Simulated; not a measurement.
**Single-point calculation, with input and output: Si$_{2}$NH$_{5}$Cl$_{2}$**

System: Si$_{2}$NH$_{5}$Cl$_{2}$.
Method: RKS wB97X-D/6-31G*.

The geometry comes from this level: PBE0-D4/def2-TZVP.

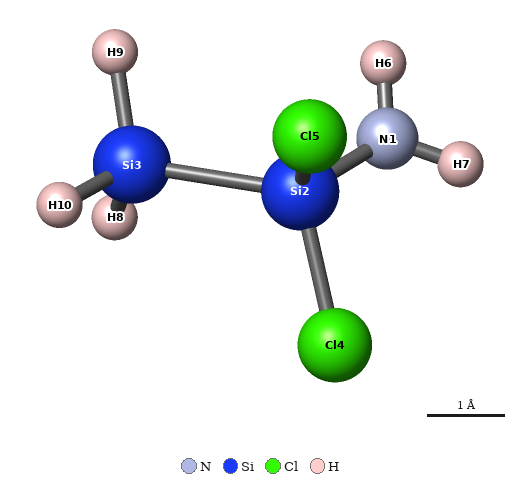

**Figure 1.** The structure as given in the input (ball-and-stick view, seen at a tilt; atoms are numbered from 1 in the order of the input). Bond lengths as drawn: Cl–Si 2.05 to 2.07 Å, H–N 1.01 Å, H–Si 1.48 to 1.49 Å, N–Si 1.70 Å and Si–Si 2.33 Å.

The input
```yaml
crystal:
  periodic: [false, false, false]
  atoms:
    - {symbol: N, position_ang: [-1.245469, 1.254507, 0.307806]}
    - {symbol: Si, position_ang: [-0.276170, 0.257267, -0.666867]}
    - {symbol: Si, position_ang: [1.058540, -1.173433, 0.600969]}
    - {symbol: Cl, position_ang: [-1.572904, -0.791956, -1.862841]}
    - {symbol: Cl, position_ang: [0.985046, 1.295503, -1.936888]}
    - {symbol: H, position_ang: [-0.823009, 1.835848, 1.014643]}
    - {symbol: H, position_ang: [-2.080937, 1.673316, -0.070656]}
    - {symbol: H, position_ang: [0.204812, -2.108057, 1.378148]}
    - {symbol: H, position_ang: [1.875965, -0.358002, 1.539850]}
    - {symbol: H, position_ang: [1.957124, -1.936190, -0.301362]}
basis:
  gaussian: {orbitals: "6-31G*"}
hamiltonian: {xc: {name: wB97X-D}}
accuracy: high
scf: {lower_state_search: off}
```

Run as:
```bash
dft run in.yaml --threads 4 --pin off --events-out ev --progress --plain --max-ram 10444MiB
```

Output
```
Error: YAML parse error: error: line 16 column 19: hamiltonian.xc: no functional is named "wB97X-D"; the names, which are not case-sensitive, are SVWN5, SPW92, PBE, PBE0, PBEsol, revPBE, revPBE0, RPBE, rPW86-PBE, HSE06, wPBEh, LC-wPBE, HISS, HF, BLYP, B3LYP, B3LYP5, BHLYP, CAM-B3LYP, r2SCAN, r2SCANh, r2SCAN0, r2SCAN50, B97, wB97, wB97X, wB97X-V, B97M-V, wB97M-V, B2PLYP, B2GP-PLYP, PBE0-DH, PBE-QIDH
  --> <input>:16:19
   |
14 | basis:
15 |   gaussian: {orbitals: "6-31G*"}
16 | hamiltonian: {xc: {name: wB97X-D}}
   |                   ^ hamiltonian.xc: no functional is named "wB97X-D"; the names, which are not case-sensitive, are SVWN5, SPW92, PBE, PBE0, PBEsol, revPBE, revPBE0, RPBE, rPW86-PBE, HSE06, wPBEh, LC-wPBE, HISS, HF, BLYP, B3LYP, B3LYP5, BHLYP, CAM-B3LYP, r2SCAN, r2SCANh, r2SCAN0, r2SCAN50, B97, wB97, wB97X, wB97X-V, B97M-V, wB97M-V, B2PLYP, B2GP-PLYP, PBE0-DH, PBE-QIDH
17 | accuracy: high
18 | scf: {lower_state_search: off}
   |
```

What the run reported

| quantity | value |
| --- | --- |
| outcome | refused by the program |
| hardware | 4 threads of Arm Neoverse V1, 23 GiB of memory available, shared host |

This input holds a deliberate fault: method. The program refused the input: “YAML parse error: error: line 16 column 19: hamiltonian.xc: no functional is named "wB97X-D" …”

Time and hardware: the run behind this (10 atoms in its input) lasted 0.05 s of wall time on 4 threads of Arm Neoverse V1. The machine was shared with other jobs. The program was a development build.
